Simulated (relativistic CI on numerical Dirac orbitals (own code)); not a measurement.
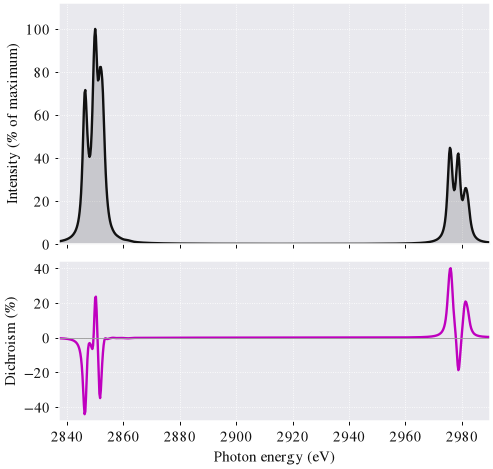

L₂,₃ X-ray absorption of Ru⁵⁺, [Kr] 4d³, in a field of D4h symmetry with 10Dq = 47,600, Ds = −210, Dt = −120 cm⁻¹. Multiplet model: relativistic Dirac–Coulomb–Breit theory, one configuration a step, Slater integrals scaled by 1, 80 K, Voigt broadening (Lorentzian 1.6 eV, Gaussian 0.5 eV full widths), computed with a radial Dirac CI code. Dichroism is for the ground state at zero temperature, magnetised by an exchange field of 10 meV on Sz.

What does the spectrum show?

The main maxima lie at 2846.4 eV (72), 2850.0 eV (100), 2851.9 eV (82), 2975.8 eV (45), 2978.7 eV (42) and 2981.3 eV (26), heights in % of the largest; the centroid is at 2889.2 eV. The lower edge holds 0.69 of the intensity (branching ratio, edges parted at 2920 eV), and the core spin-orbit splitting of the orbitals is 133 eV. The ground state has S = 1.50. The circular dichroism (Δm = −1 less Δm = +1) is largest at 2846.2 eV, −44 % of the isotropic maximum; its integrals over the lower and upper edge are −0.042 and 0.047 of the sum over the three polarisations. The magnetised ground state has ⟨Lz⟩ = 0.12 and ⟨Sz⟩ = −1.50.

Caveat: free-ion energies, so absolute edge positions are off by a few eV from solids.
